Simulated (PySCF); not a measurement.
**C₄H₁₁FO₂Si (SMILES CC(C)(CF)O[SiH2]O): density, localisation and related maps**

```yaml
atoms:
  - { symbol: C, position_ang: [-1.3135, 1.3653, -0.5124] }
  - { symbol: C, position_ang: [-0.5367, 0.1241, -0.0636] }
  - { symbol: C, position_ang: [-0.7136, -1.0100, -1.0703] }
  - { symbol: C, position_ang: [-1.0346, -0.3282, 1.3210] }
  - { symbol: F, position_ang: [-2.3619, -0.6678, 1.2815] }
  - { symbol: O, position_ang: [0.8069, 0.4940, 0.0824] }
  - { symbol: Si, position_ang: [2.1842, -0.3676, 0.0688] }
  - { symbol: O, position_ang: [3.3385, 0.7292, 0.3495] }
  - { symbol: H, position_ang: [-2.3783, 1.1513, -0.5330] }
  - { symbol: H, position_ang: [-0.9874, 1.6633, -1.5051] }
  - { symbol: H, position_ang: [-1.1286, 2.1868, 0.1757] }
  - { symbol: H, position_ang: [-1.7676, -1.2572, -1.1628] }
  - { symbol: H, position_ang: [-0.1674, -1.8906, -0.7414] }
  - { symbol: H, position_ang: [-0.3300, -0.7047, -2.0398] }
  - { symbol: H, position_ang: [-0.9280, 0.4792, 2.0514] }
  - { symbol: H, position_ang: [-0.4811, -1.2104, 1.6546] }
  - { symbol: H, position_ang: [2.4926, -0.9405, -1.2354] }
  - { symbol: H, position_ang: [2.1817, -1.3770, 1.1309] }
  - { symbol: H, position_ang: [3.1149, 1.5699, 0.7406] }
```

Geometry: GFN2-xTB.

Theory: PBE0/pcSseg-1, SCF density, gas phase, non-relativistic (PySCF 2.14.0).

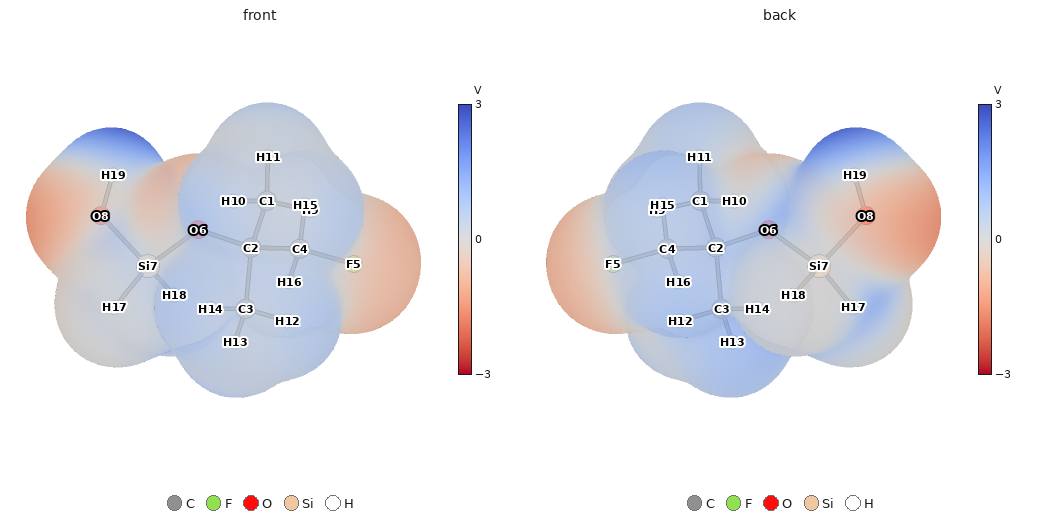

Figure 1. The molecular electrostatic potential painted on the density surface at 0.002 e/bohr³, seen from the front and from behind; the colour scale runs from red (negative) to blue (positive).

Where is the surface potential most negative and most positive?

The most negative region (about −1.4 V) lies over O8, the most positive (about +2.4 V) over H19. O8 is a likely acceptor of a hydrogen bond.

How polar is the molecule by this calculation?

Its dipole moment is 0.72 D.

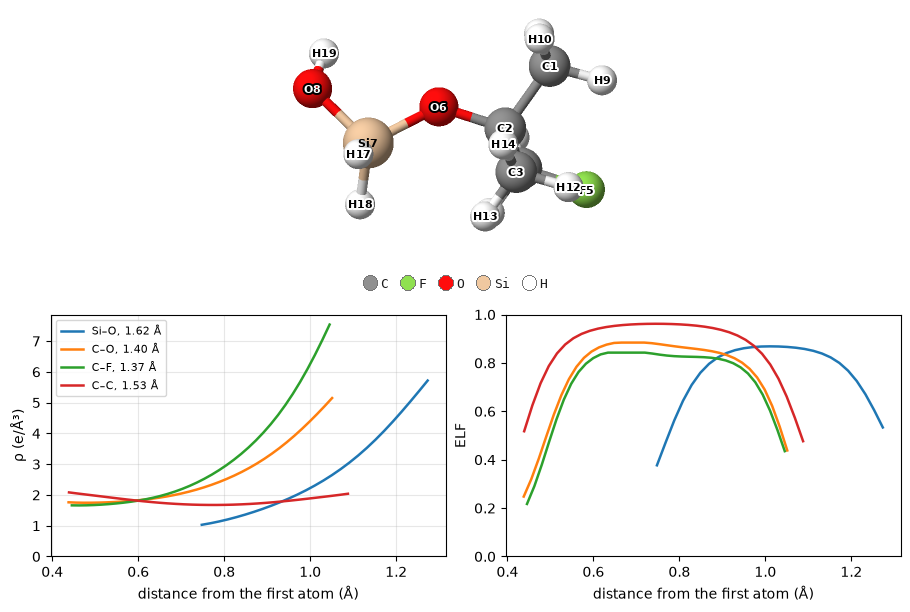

Figure 2. Total electron density and electron localisation function along straight lines between neighbouring atoms. The curves leave out the atomic cores. The structure is drawn too.

What can be read from the curves?

Si–O (1.62 Å): the density is about 1.2 e/Å³ at the midpoint; the ELF peaks at about 0.85 between the atoms: a short, strongly polar bond.
C–O (1.40 Å): ρ at the midpoint is about 2 e/Å³, with its minimum of 1.7 e/Å³ about 0.5 Å from C; the ELF peaks at about 0.90 between the atoms; a polar covalent bond.
C–F (1.37 Å): ρ at the midpoint is about 2.1 e/Å³, with its minimum of 1.7 e/Å³ about 0.5 Å from C; the ELF peaks at about 0.85 between the atoms (a shared but strongly polarised pair).
C–C (1.53 Å): ρ at the midpoint is about 1.7 e/Å³; the ELF peaks at about 0.95 between the atoms, as expected for localised, covalent bonding.

The PBE0/pcSseg-1 NMR shielding run behind this (19 atoms in its input) took 47 s on one thread of Arm Neoverse V1, with a peak memory of 0.88 GiB. The host was shared with other jobs.
